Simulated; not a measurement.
## Geometry relaxation of LiZrGe (part 1 of 2)

- system: LiZrGe (6 atoms in the cell)
- method: DFT PBE, scalar-relativistic, plane waves, PAW, no spin polarisation

The structure was made by swapping elements on the sites of another compound; it need not be a known phase. It belongs to a series of runs on one base structure; here: KLiTe type (P4/nmm, No. 129).

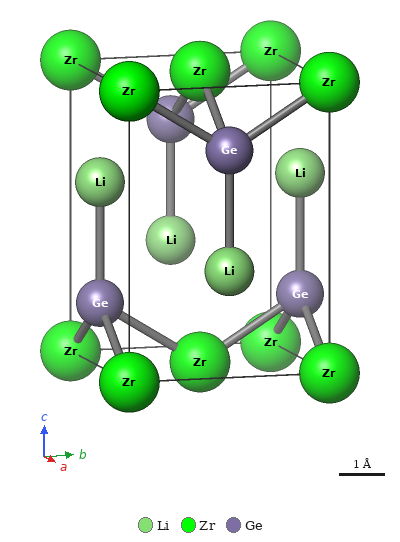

Fig. 1: The structure as given in the input (ball-and-stick view of the cell of the calculation, seen slightly off an axis). An atom can appear more than once, as a periodic image.

Key numbers:

```json
{"quantity": "outcome", "value": "converged"}
{"quantity": "space group (tolerance 0.01 Å)", "value": "P4/nmm (129)"}
{"quantity": "electrons treated", "value": "58"}
{"quantity": "free energy", "value": "−17368.5379 eV"}
{"quantity": "Fermi energy", "value": "7.076 eV"}
{"quantity": "gap on the k-point mesh", "value": "none (metallic)"}
{"quantity": "pressure", "value": "0.01 GPa"}
{"quantity": "final volume", "value": "138.97 Å³"}
{"quantity": "largest force (length of the vector) at the end", "value": "0.006 eV/Å"}
{"quantity": "final cell", "value": "a = 4.576 Å, b = 4.576 Å, c = 6.637 Å, α = 90.00°, β = 90.00°, γ = 90.00°"}
{"quantity": "hardware", "value": "1 thread of Arm Neoverse V2, 24 GiB of memory available, shared host"}
{"quantity": "wall time", "value": "98 s"}
{"quantity": "peak memory", "value": "0.54 GiB"}
```

Input file:
```yaml
crystal:
  lattice:
    - [4.6347453988, 0.0, 0.0]
    - [0.0, 4.6347453988, 0.0]
    - [0.0, 0.0, 6.5456261572]
  atoms:
    - { symbol: Li, position: [0.5, 0.0, 0.6343010118] }
    - { symbol: Li, position: [0.0, 0.5, 0.3656989882] }
    - { symbol: Zr, position: [0.0, 0.0, 0.0] }
    - { symbol: Zr, position: [0.5, 0.5, 0.0] }
    - { symbol: Ge, position: [0.5, 0.0, 0.218992561] }
    - { symbol: Ge, position: [0.0, 0.5, 0.781007439] }
basis:
  ecutwfc: 420
kpoints:
  mp_grid: { grid: [8, 8, 6] }
hamiltonian:
  xc: pbe
scf:
  occupations: { method: gaussian, width: 0.1 }
output:
  forces: true
  stress: true
  eigenvalues: true
relax:
  adjacent_minimum: "off"
  f_tol: 0.01
  max_steps: 80
  cell: { stress_tol: 0.05 }
```

Launch command:
```bash
dft run input.yaml --threads 1 --pin off --max-ram 2560MiB --backend cpu --events-out ev --progress --plain --runs-dir out
```

Log:
```
Engine: dft, aarch64-unknown-linux-gnu
Pseudopotentials: kind: paw
Pseudopotential: Li, paw, valence charge 3, recommended cutoff 420 eV (normal), Li.paw
Pseudopotential: Zr, paw, valence charge 12, recommended cutoff 420 eV (normal), Zr.paw
Pseudopotential: Ge, paw, valence charge 14, recommended cutoff 420 eV (normal), Ge.paw
Functional definition: PBE
  parameter kappa = 0.804
  parameter beta = 0.06672455060314922
  exchange = pbe_x(kappa = kappa, mu = beta*pi^2/3)
  correlation = pbe_c(beta = beta)
Crystal: 6 atoms, lattice volume = 140.606 Å³
Basis set: ecut = 420 eV, 2725 PW (Γ), exchange–correlation on 64×64×90 points (8 copies of the dense FFT grid, shifted against one another)
Bands: 35, of which v1, the nominal top of the filled ones, is band 29 counted from 1 (28 counted from 0)
Symmetry: 16 space group operations
Space group: P4/nmm (ITA 129), of the structure as read, at distance tolerance 5.2e-5 Å
k-points: 60 of 384
Non-local potential: Li, projectors of the file, l = 0: 3, l = 1: 2, l = 2: 1
Non-local potential: Zr, projectors of the file, l = 0: 3, l = 1: 2, l = 2: 2, l = 3: 2
Non-local potential: Ge, projectors of the file, l = 0: 2, l = 1: 2, l = 2: 3, l = 3: 1
PAW form: soft (Blöchl's): semilocal exchange-correlation on the pseudo side does not see the compensation charge
PAW one-centre angular grid: Li, 110 points (default); XC on 64 Gauss nodes
PAW one-centre angular grid: Zr, 590 points (default); XC on 64 Gauss nodes
PAW one-centre angular grid: Ge, 590 points (default); XC on 64 Gauss nodes
Initial density: superposition of atomic densities (neutral atoms: chi_scale 0, normalization atom), corrected by the library's trained network
Initial wavefunctions: pseudopotential atomic-orbital guess
Functional: x = pbe(κ = 0.804, μ = 0.2195149727645171), c = pbe(β = 0.06672455060314922)
SCF iter   1: F=—  HF=-17368.532944 eV  |F-HF|=—  |Δ(HF+E_count)|=         —  Δρ=3.33e-3  dr2=2.85e-2  ethr=1.77e-3  ⟨swp⟩=6.0  Hψ=8867  notcnv=0
preconditioner: auto → LDOS  [metal: Δε(μ)=0.032 eV  Ē_g=4.612 eV  σ=0.100 eV  W_gap=0.18  n_scr=36 (ndim 8)  ℏωp=13.3 eV  f_vac=0.011  D(μ)=2.89/eV (n_scr^D=20)  β→1.0]
SCF iter   2: F=—  HF=-17368.529773 eV  |F-HF|=—  |Δ(HF+E_count)|=   3.17e-3  Δρ=1.39e-3  dr2=7.42e-3  ethr=4.92e-5  ⟨swp⟩=2.0  Hψ=3253  notcnv=0  defer=2
SCF iter   3: F=—  HF=-17368.528666 eV  |F-HF|=—  |Δ(HF+E_count)|=   1.11e-3  Δρ=4.86e-4  dr2=9.92e-4  ethr=1.28e-5  ⟨swp⟩=2.1  Hψ=3226  notcnv=0  defer=2
SCF iter   4: F=—  HF=-17368.528496 eV  |F-HF|=—  |Δ(HF+E_count)|=   1.70e-4  Δρ=1.39e-4  dr2=4.82e-5  ethr=1.71e-6  ⟨swp⟩=3.0  Hψ=3857  notcnv=0  defer=2
SCF iter   5: F=—  HF=-17368.528579 eV  |F-HF|=—  |Δ(HF+E_count)|=   8.30e-5  Δρ=5.68e-5  dr2=4.34e-6  ethr=8.31e-8  ⟨swp⟩=2.0  Hψ=3179  notcnv=0  defer=2
SCF iter   6: F=—  HF=-17368.528577 eV  |F-HF|=—  |Δ(HF+E_count)|=   2.12e-6  Δρ=1.75e-5  dr2=3.35e-7  ethr=7.48e-9  ⟨swp⟩=2.0  Hψ=3222  notcnv=0  defer=2
SCF iter   7: F=-17368.528577 eV  HF=-17368.528577 eV  |F-HF|=6.79e-9  |Δ(HF+E_count)|=   3.00e-7  Δρ=3.86e-6  dr2=1.59e-8  ethr=1.72e-10  ⟨swp⟩=8.0  Hψ=7769  notcnv=0
SCF 1 converged in 7 iterations: F = -17368.528577 eV  dr2 = 1.59e-8
  greatest PAW one-centre occupation: 1.000 electrons in one spin orbital (limit 2), on the Li atom at site 1 (counted from 0), in its partial waves of l = 0
relax step   1: F+E_penalty+E_count = -17368.52857720 eV  Δ(F+E_penalty+E_count) = +0.000e0 eV  max|allowed force component| = 6.912e-2 eV/Å  Δτ_max = 0.0000 Å  P = -0.178 GPa  Ω = 140.606 Å³  (7 SCF iters, dr2 threshold 1.00e-7 eV, accepted)
Crystal: 6 atoms, lattice volume = 138.887 Å³
Basis set: ecut = 420 eV, 2743 PW (Γ), exchange–correlation on 64×64×90 points (8 copies of the dense FFT grid, shifted against one another)
Initial density: handed on by an earlier stage of this run
Initial wavefunctions: those handed on with the density
iter 1 solved again at ethr=9.47e-6 eV; its pass at ethr=3.10e-3 eV (dr2=5.49e-3 eV) is discarded
SCF iter   1: F=—  HF=-17368.537431 eV  |F-HF|=—  |Δ(HF+E_count)|=         —  Δρ=2.06e-3  dr2=5.05e-3  ethr=9.47e-6  ⟨swp⟩=1.9  Hψ=9881  notcnv=0
preconditioner: auto → LDOS  [metal: Δε(μ)=0.014 eV  Ē_g=4.617 eV  σ=0.100 eV  W_gap=0.08  n_scr=36 (ndim 8)  ℏωp=13.4 eV  f_vac=0.013  D(μ)=2.99/eV (n_scr^D=20)  β→1.0]
SCF iter   2: F=—  HF=-17368.536907 eV  |F-HF|=—  |Δ(HF+E_count)|=   5.24e-4  Δρ=3.98e-4  dr2=2.37e-4  ethr=8.71e-6  ⟨swp⟩=2.0  Hψ=2648  notcnv=0
SCF iter   3: F=—  HF=-17368.536950 eV  |F-HF|=—  |Δ(HF+E_count)|=   4.29e-5  Δρ=1.18e-4  dr2=1.97e-5  ethr=4.08e-7  ⟨swp⟩=2.0  Hψ=3248  notcnv=0
SCF iter   4: F=—  HF=-17368.536948 eV  |F-HF|=—  |Δ(HF+E_count)|=   1.82e-6  Δρ=5.34e-5  dr2=7.40e-6  ethr=3.39e-8  ⟨swp⟩=2.0  Hψ=3257  notcnv=0
SCF iter   5: F=-17368.536946 eV  HF=-17368.536946 eV  |F-HF|=8.53e-8  |Δ(HF+E_count)|=   2.23e-6  Δρ=1.53e-5  dr2=2.75e-7  ethr=6.52e-10  ⟨swp⟩=3.6  Hψ=8181  notcnv=0
SCF 2 converged in 5 iterations: F = -17368.536946 eV  dr2 = 2.75e-7
relax step   2: F+E_penalty+E_count = -17368.53694554 eV  Δ(F+E_penalty+E_count) = -8.368e-3 eV  max|allowed force component| = 4.613e-2 eV/Å  Δτ_max = 0.0303 Å  P = +0.196 GPa  Ω = 138.887 Å³  energy of the carried Pulay correction = +1.716e-4 eV  (5 SCF iters, dr2 threshold 3.78e-7 eV, accepted)
Crystal: 6 atoms, lattice volume = 139.389 Å³
Basis set: ecut = 420 eV, 2767 PW (Γ), exchange–correlation on 64×64×90 points (8 copies of the dense FFT grid, shifted against one another)
iter 1 solved again at ethr=2.33e-5 eV; its pass at ethr=3.10e-3 eV (dr2=1.35e-2 eV) is discarded
SCF iter   1: F=—  HF=-17368.534695 eV  |F-HF|=—  |Δ(HF+E_count)|=         —  Δρ=2.35e-3  dr2=1.30e-2  ethr=2.33e-5  ⟨swp⟩=1.5  Hψ=9604  notcnv=0
preconditioner: auto → LDOS  [metal: Δε(μ)=0.030 eV  Ē_g=4.586 eV  σ=0.100 eV  W_gap=0.17  n_scr=36 (ndim 8)  ℏωp=13.3 eV  f_vac=0.014  D(μ)=3.01/eV (n_scr^D=20)  β→1.0]
SCF iter   2: F=—  HF=-17368.533494 eV  |F-HF|=—  |Δ(HF+E_count)|=   1.20e-3  Δρ=6.91e-4  dr2=3.24e-3  ethr=2.24e-5  ⟨swp⟩=2.0  Hψ=2526  notcnv=0
SCF iter   3: F=—  HF=-17368.533138 eV  |F-HF|=—  |Δ(HF+E_count)|=   3.56e-4  Δρ=2.72e-4  dr2=4.23e-4  ethr=5.59e-6  ⟨swp⟩=2.0  Hψ=2553  notcnv=0
SCF iter   4: F=—  HF=-17368.533078 eV  |F-HF|=—  |Δ(HF+E_count)|=   5.96e-5  Δρ=7.91e-5  dr2=1.89e-5  ethr=7.29e-7  ⟨swp⟩=2.0  Hψ=2571  notcnv=0
SCF iter   5: F=—  HF=-17368.533093 eV  |F-HF|=—  |Δ(HF+E_count)|=   1.46e-5  Δρ=2.16e-5  dr2=1.22e-6  ethr=3.25e-8  ⟨swp⟩=2.1  Hψ=3016  notcnv=0
SCF iter   6: F=-17368.533093 eV  HF=-17368.533093 eV  |F-HF|=5.45e-8  |Δ(HF+E_count)|=   1.28e-8  Δρ=5.44e-6  dr2=3.44e-8  ethr=4.81e-10  ⟨swp⟩=5.6  Hψ=8348  notcnv=0
SCF 3 converged in 6 iterations: F = -17368.533093 eV  dr2 = 3.44e-8
relax step   3: F+E_penalty+E_count = -17368.53309285 eV  Δ(F+E_penalty+E_count) = +3.853e-3 eV  max|allowed force component| = 1.850e-1 eV/Å  Δτ_max = 0.0345 Å  P = -0.598 GPa  Ω = 139.389 Å³  energy of the carried Pulay correction = +1.212e-4 eV  (6 SCF iters, dr2 threshold 2.79e-7 eV, rejected (line search))
Crystal: 6 atoms, lattice volume = 139.091 Å³
iter 1 solved again at ethr=1.03e-5 eV; its pass at ethr=3.10e-3 eV (dr2=5.99e-3 eV) is discarded
SCF iter   1: F=—  HF=-17368.538560 eV  |F-HF|=—  |Δ(HF+E_count)|=         —  Δρ=1.75e-3  dr2=5.86e-3  ethr=1.03e-5  ⟨swp⟩=3.0  Hψ=9528  notcnv=0
preconditioner: auto → LDOS  [metal: Δε(μ)=0.006 eV  Ē_g=4.596 eV  σ=0.100 eV  W_gap=0.04  n_scr=36 (ndim 8)  ℏωp=13.4 eV  f_vac=0.014  D(μ)=3.04/eV (n_scr^D=20)  β→1.0]
SCF iter   2: F=—  HF=-17368.537989 eV  |F-HF|=—  |Δ(HF+E_count)|=   5.70e-4  Δρ=4.12e-4  dr2=1.02e-3  ethr=1.01e-5  ⟨swp⟩=2.0  Hψ=2525  notcnv=0
SCF iter   3: F=—  HF=-17368.537892 eV  |F-HF|=—  |Δ(HF+E_count)|=   9.78e-5  Δρ=1.81e-4  dr2=1.96e-4  ethr=1.75e-6  ⟨swp⟩=2.0  Hψ=2567  notcnv=0
SCF iter   4: F=—  HF=-17368.537864 eV  |F-HF|=—  |Δ(HF+E_count)|=   2.74e-5  Δρ=5.80e-5  dr2=1.05e-5  ethr=3.38e-7  ⟨swp⟩=2.0  Hψ=2573  notcnv=0
SCF iter   5: F=—  HF=-17368.537925 eV  |F-HF|=—  |Δ(HF+E_count)|=   6.07e-5  Δρ=2.24e-5  dr2=1.22e-6  ethr=1.81e-8  ⟨swp⟩=2.0  Hψ=3724  notcnv=0
SCF iter   6: F=—  HF=-17368.537925 eV  |F-HF|=—  |Δ(HF+E_count)|=   4.67e-7  Δρ=6.67e-6  dr2=9.38e-8  ethr=2.10e-9  ⟨swp⟩=2.0  Hψ=3244  notcnv=0
SCF iter   7: F=—  HF=-17368.537925 eV  |F-HF|=—  |Δ(HF+E_count)|=   1.84e-8  Δρ=1.88e-6  dr2=2.65e-9  ethr=1.62e-10  ⟨swp⟩=2.0  Hψ=3246  notcnv=0
SCF iter   8: F=—  HF=-17368.537925 eV  |F-HF|=—  |Δ(HF+E_count)|=   2.76e-9  Δρ=3.14e-7  dr2=7.25e-11  ethr=4.57e-12  ⟨swp⟩=3.0  Hψ=3863  notcnv=0
SCF iter   9: F=-17368.537925 eV  HF=-17368.537925 eV  |F-HF|=1.09e-11  |Δ(HF+E_count)|=  9.09e-11  Δρ=6.78e-8  dr2=3.58e-12  ethr=1.00e-12  ⟨swp⟩=4.1  Hψ=7245  notcnv=0
SCF 4 converged in 9 iterations: F = -17368.537925 eV  dr2 = 3.58e-12
relax step   4: F+E_penalty+E_count = -17368.53792528 eV  Δ(F+E_penalty+E_count) = -9.797e-4 eV  max|allowed force component| = 8.083e-3 eV/Å  Δτ_max = 0.0076 Å  P = +0.009 GPa  Ω = 139.091 Å³  energy of the carried Pulay correction = +1.510e-4 eV  (9 SCF iters, accepted)
Crystal: 6 atoms, lattice volume = 138.967 Å³
Basis set: ecut = 420 eV, 2727 PW (Γ), exchange–correlation on 64×64×90 points (8 copies of the dense FFT grid, shifted against one another)
iter 1 solved again at ethr=3.20e-7 eV; its pass at ethr=3.10e-3 eV (dr2=1.86e-4 eV) is discarded
SCF iter   1: F=—  HF=-17368.538039 eV  |F-HF|=—  |Δ(HF+E_count)|=         —  Δρ=3.34e-4  dr2=1.89e-4  ethr=3.20e-7  ⟨swp⟩=2.0  Hψ=9489  notcnv=0
preconditioner: auto → LDOS  [metal: Δε(μ)=0.012 eV  Ē_g=4.603 eV  σ=0.100 eV  W_gap=0.07  n_scr=36 (ndim 8)  ℏωp=13.4 eV  f_vac=0.014  D(μ)=3.04/eV (n_scr^D=20)  β→1.0]
SCF iter   2: F=—  HF=-17368.538031 eV  |F-HF|=—  |Δ(HF+E_count)|=   7.82e-6  Δρ=1.67e-4  dr2=1.65e-4  ethr=3.20e-7  ⟨swp⟩=2.0  Hψ=3250  notcnv=0
SCF iter   3: F=—  HF=-17368.538003 eV  |F-HF|=—  |Δ(HF+E_count)|=   2.79e-5  Δρ=3.36e-5  dr2=2.35e-6  ethr=2.84e-7  ⟨swp⟩=2.0  Hψ=2602  notcnv=0
SCF iter   4: F=—  HF=-17368.538053 eV  |F-HF|=—  |Δ(HF+E_count)|=   4.94e-5  Δρ=8.05e-6  dr2=1.27e-7  ethr=4.05e-9  ⟨swp⟩=2.0  Hψ=3728  notcnv=0
SCF iter   5: F=-17368.538053 eV  HF=-17368.538053 eV  |F-HF|=5.30e-9  |Δ(HF+E_count)|=   2.16e-8  Δρ=2.25e-6  dr2=5.60e-9  ethr=2.57e-11  ⟨swp⟩=4.2  Hψ=7726  notcnv=0
SCF 5 converged in 5 iterations: F = -17368.538053 eV  dr2 = 5.60e-9
relax step   5: F+E_penalty+E_count = -17368.53805283 eV  Δ(F+E_penalty+E_count) = -1.276e-4 eV  max|allowed force component| = 6.489e-3 eV/Å  Δτ_max = 0.0056 Å  P = +0.007 GPa  Ω = 138.967 Å³  energy of the carried Pulay correction = +1.636e-4 eV  (5 SCF iters, dr2 threshold 1.49e-8 eV, accepted)
Initial wavefunctions: pseudopotential atomic-orbital guess (no wavefunctions were taken with the density)
iter 1 solved again at ethr=7.02e-9 eV; its pass at ethr=3.10e-3 eV (dr2=4.07e-6 eV) is discarded
SCF iter   1: F=—  HF=-17368.536552 eV  |F-HF|=—  |Δ(HF+E_count)|=         —  Δρ=2.29e-4  dr2=1.91e-6  ethr=7.02e-9  ⟨swp⟩=3.4  Hψ=15152  notcnv=0
preconditioner: auto → LDOS  [metal: Δε(μ)=0.010 eV  Ē_g=4.603 eV  σ=0.100 eV  W_gap=0.06  n_scr=36 (ndim 8)  ℏωp=13.4 eV  f_vac=0.014  D(μ)=3.03/eV (n_scr^D=20)  β→1.0]
SCF iter   2: F=—  HF=-17368.537911 eV  |F-HF|=—  |Δ(HF+E_count)|=   1.36e-3  Δρ=9.50e-6  dr2=8.74e-7  ethr=3.30e-9  ⟨swp⟩=2.0  Hψ=3733  notcnv=0
SCF iter   3: F=—  HF=-17368.537911 eV  |F-HF|=—  |Δ(HF+E_count)|=   4.64e-7  Δρ=6.19e-6  dr2=6.57e-8  ethr=1.51e-9  ⟨swp⟩=2.0  Hψ=2658  notcnv=0
SCF iter   4: F=—  HF=-17368.537911 eV  |F-HF|=—  |Δ(HF+E_count)|=   3.35e-7  Δρ=1.88e-6  dr2=5.94e-9  ethr=1.13e-10  ⟨swp⟩=2.0  Hψ=3234  notcnv=0
SCF iter   5: F=—  HF=-17368.537911 eV  |F-HF|=—  |Δ(HF+E_count)|=   4.16e-9  Δρ=5.13e-7  dr2=1.61e-9  ethr=1.02e-11  ⟨swp⟩=2.0  Hψ=3219  notcnv=0
SCF iter   6: F=-17368.537911 eV  HF=-17368.537911 eV  |F-HF|=0.00e0  |Δ(HF+E_count)|=  1.09e-11  Δρ=1.28e-7  dr2=2.70e-11  ethr=1.00e-12  ⟨swp⟩=2.9  Hψ=8115  notcnv=0
SCF 6 converged in 6 iterations: F = -17368.537911 eV  dr2 = 2.70e-11
relax step   6: F+E_penalty+E_count = -17368.53791092 eV  Δ(F+E_penalty+E_count) = +1.419e-4 eV  max|allowed force component| = 6.465e-3 eV/Å  Δτ_max = 0.0000 Å  P = +0.007 GPa  Ω = 138.967 Å³  stress off target by 2.19e-2 GPa  SCF on the basis re-selected at this cell (its energy is not comparable with the rows above)  (6 SCF iters)
```

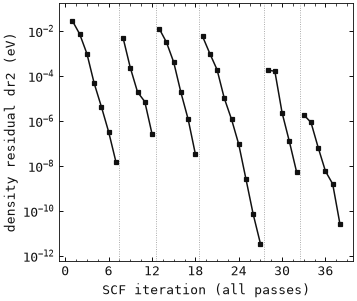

Fig. 2: Convergence of the self-consistent field: density residual dr2 against the SCF iteration. The dotted lines part the SCF passes of the relaxation: geometry steps, rejected trials and re-solves on a re-selected basis. The 6 passes take 5 to 9 iterations each, 38 in all.
